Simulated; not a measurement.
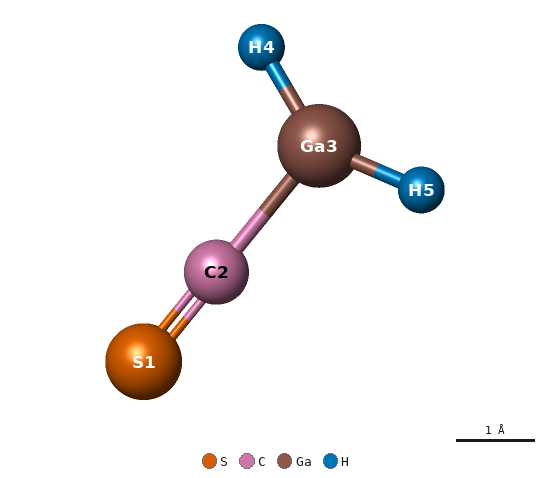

The view is orthographic, and the bar gives the scale. The species has charge +1 and is a spin singlet. Computed geometry: PBE0-D4/def2-TZVP optimisation. No frequency run is at hand to confirm it as a minimum.

Write Cartesian coordinates in Å in the frame of the picture: x to the right, y up, z towards the viewer, origin at the mean of the atomic positions.

```xyz
5
CH2GaS
S   -1.65  -2.03  -0.31
C   -0.72  -0.88  -0.13
Ga   0.60   0.74   0.11
H   -0.14   2.00  -0.35
H    1.91   0.17   0.68
```

The PBE0-D4/def2-TZVP relaxation behind this (5 atoms in its input) took 16 s on 2 threads of Arm Neoverse V2. The host was shared, so the time is rough. The program was a development build.
